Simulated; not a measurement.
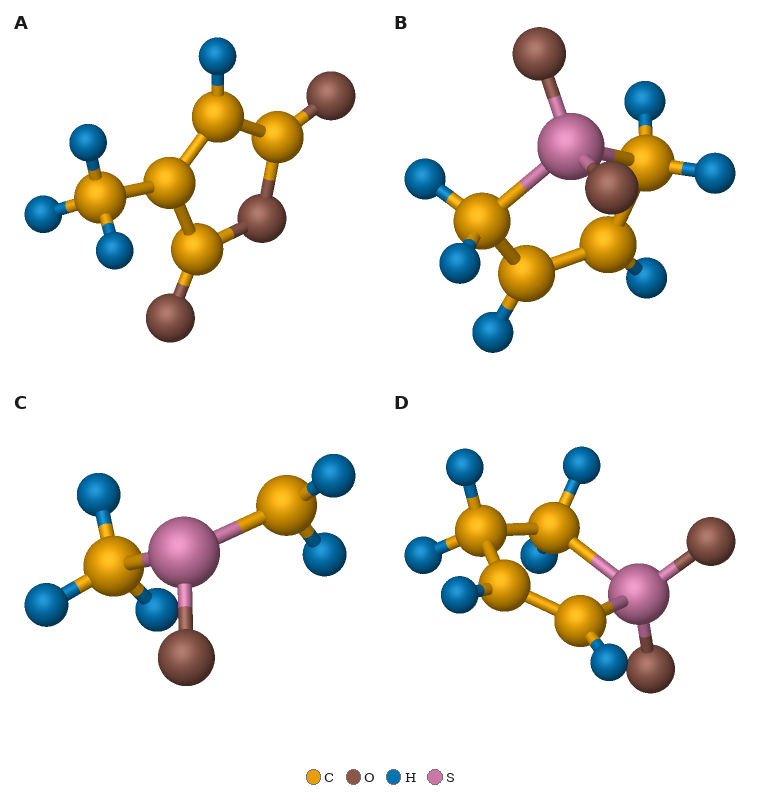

```sh
dft run in.yaml --threads 2 --pin off --events-out ev --progress --plain --max-ram 22528MiB --backend cuda --devices 0, --max-vram 18GiB
```

```yaml
crystal:
  periodic: [false, false, false]
  atoms:
    - {symbol: C, position_ang: [-0.699996, 1.308115, 0.241205]}
    - {symbol: S, position_ang: [-0.402957, 0.058642, -0.851354]}
    - {symbol: C, position_ang: [1.016579, -0.699263, -0.015906]}
    - {symbol: O, position_ang: [-1.371725, -1.117738, -0.886153]}
    - {symbol: H, position_ang: [-0.993844, 0.971163, 1.242632]}
    - {symbol: H, position_ang: [-1.385405, 2.038897, -0.190722]}
    - {symbol: H, position_ang: [1.855527, -0.003644, -0.006835]}
    - {symbol: H, position_ang: [1.272440, -1.622288, -0.541188]}
    - {symbol: H, position_ang: [0.709381, -0.933884, 1.008320]}
basis:
  gaussian: {orbitals: "def2-QZVPPD.json"}
total_charge: -1
correlation: {method: ccsd_t}
```

**Which picture belongs to the input above?**

C. The file holds C2H5OS(-), `[CH2-][S@@](C)=O`.

Time and hardware: 4 timed runs behind this (inputs of 9 to 13 atoms) took 16 to 40 s of wall time each, on 2 threads of AMD EPYC 7R13, plus one NVIDIA H100 GPU for 3 of the runs. Among them: CCSD(T)/def2-QZVPPD single point, 24 s on one NVIDIA H100 GPU, with 2 threads. The hosts and some GPUs were shared, and the program was a development build.
